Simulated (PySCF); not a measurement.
# CH2 (SMILES [CH2]) at UPBE/cc-pVTZ

Aim: the vertical ionisation energy of CH2 at UPBE/cc-pVTZ, from 2 runs. The job is set up through a Python script.

The results are computed with PySCF 2.14.0.

4 further runs of the same task are left out: 4 set aside as unsound or not needed.

### 1 Starting point

CH2: 3 atoms, total charge 0, spin state triplet. As SMILES, `[CH2]`. The coordinates come from a GFN2-xTB relaxation.

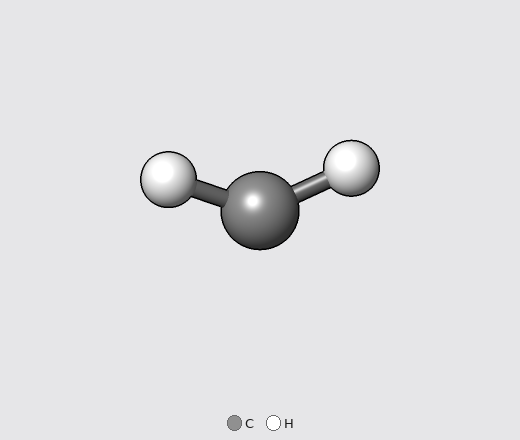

Viewed from a chosen angle; carbon grey, hydrogen white.

### 2 The energy at UPBE/cc-pVTZ

run.py

```python
from pyscf import gto, dft

mol = gto.M(
    atom='''
C        0.161210      -0.206190       0.067950
H        0.548430       0.731710       0.380840
H       -0.709640      -0.525520      -0.448790
''',
    max_memory=1860,
    verbose=3,
    basis='cc-pvtz',
    spin=2,
)

ks = dft.UKS(mol)
ks.xc = 'pbe'
ks.grids.level = 5
ks.conv_tol = 1e-10
ks.kernel()
if not ks.converged:
    ks = ks.newton().run(ks.mo_coeff, ks.mo_occ)

energy = ks.e_tot
print('E = %.10f Eh' % energy)
```

The run is started by

```
OMP_NUM_THREADS=1 python run.py
```

Output:

```text
WARN: HOMO -0.195433541848351 >= LUMO -0.223739340890891

converged SCF energy = -39.1031914545071  <S^2> = 2.0056054  2S+1 = 3.0037346
E = -39.1031914545 Eh
```

Wall time 4.2 s (1 thread of Arm Neoverse V2, shared host); peak memory 0.29 GiB.

### 3 The doublet cation at the same level

geometry.xyz

```xyz
3

C      0.161210    -0.206190     0.067950
H      0.548430     0.731710     0.380840
H     -0.709640    -0.525520    -0.448790
```

job.py

```python
from pyscf import gto, dft

system = gto.M(
    atom='geometry.xyz',
    verbose=3,
    charge=1,
    max_memory=1860,
    spin=1,
    basis='cc-pvtz',
)

mf = dft.UKS(system)
mf.xc = 'pbe'
mf.conv_tol = 1e-10
mf.grids.level = 5
mf.kernel()
if not mf.converged:
    mf = mf.newton().run(mf.mo_coeff, mf.mo_occ)

e_final = mf.e_tot
print('Final energy', e_final)
```

The run is started by

```
OMP_NUM_THREADS=1 python job.py
```

Output:

```text
WARN: HOMO -0.223739340890889 >= LUMO -0.223739340890891

converged SCF energy = -38.7145179459149  <S^2> = 0.75190142  2S+1 = 2.0019005
Final energy -38.71451794591494
```

It took 4.5 s on 1 thread of Arm Neoverse V2, shared host; peak memory 0.29 GiB.

### 4 Summary of results

Level: UPBE/cc-pVTZ.

```
                                          quantity         value
                         triplet CH2: total energy  -39.10319 Eh
                        triplet CH2: dipole moment        0.61 D
   triplet CH2: HOMO energy (highest over α and β)      -5.64 eV
    triplet CH2: LUMO energy (lowest over α and β)      -3.09 eV
                                 triplet CH2: ⟨S²⟩         2.006
                      doublet cation: total energy  -38.71452 Eh
doublet cation: HOMO energy (highest over α and β)     -17.05 eV
 doublet cation: LUMO energy (lowest over α and β)     -15.47 eV
                              doublet cation: ⟨S²⟩         0.752
vertical ionisation energy (to the doublet cation)     10.576 eV
```

In words: Removing an electron at fixed nuclei costs 10.58 eV (244 kcal/mol). Mulliken charges (triplet CH2) run from -0.28 on C1 to +0.14 on H2.
